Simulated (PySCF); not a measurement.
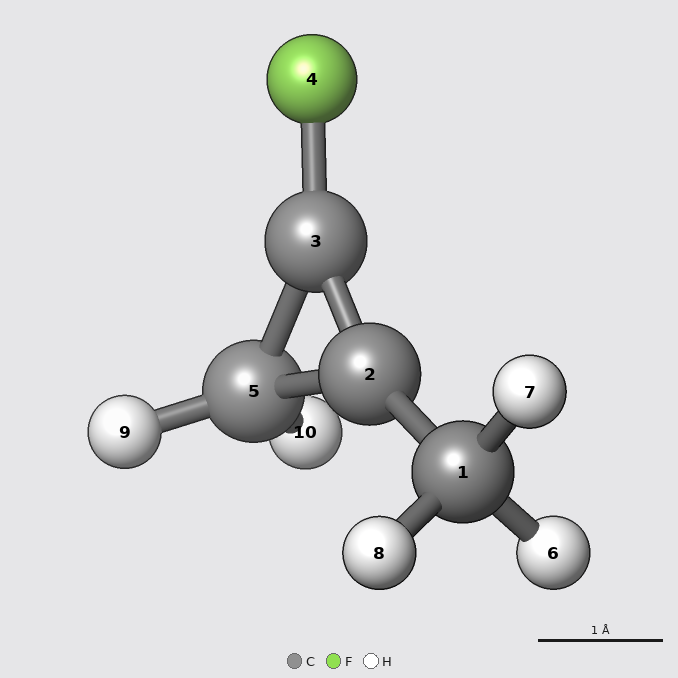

Atoms carry their numbers in the input. Computed geometry: PBE0-D3(BJ)/def2-SVP optimisation. No frequency run is at hand to confirm it as a minimum.

Give the bond lengths.

| bond | length (Å) | order |
| --- | --- | --- |
| C1–C2 | 1.470 | single |
| C1–H6 | 1.102 | single |
| C1–H7 | 1.099 | single |
| C1–H8 | 1.102 | single |
| C2–C3 | 1.291 | double |
| C2–C5 | 1.546 | single |
| C3–F4 | 1.310 | single |
| C3–C5 | 1.465 | single |
| C5–H9 | 1.104 | single |
| C5–H10 | 1.104 | single |

The PBE0-D3(BJ)/def2-SVP geometry optimisation behind this (10 atoms in its input) took 59 s on one thread of Arm Neoverse N1, with a peak memory of 0.39 GiB. The host was shared with other jobs.
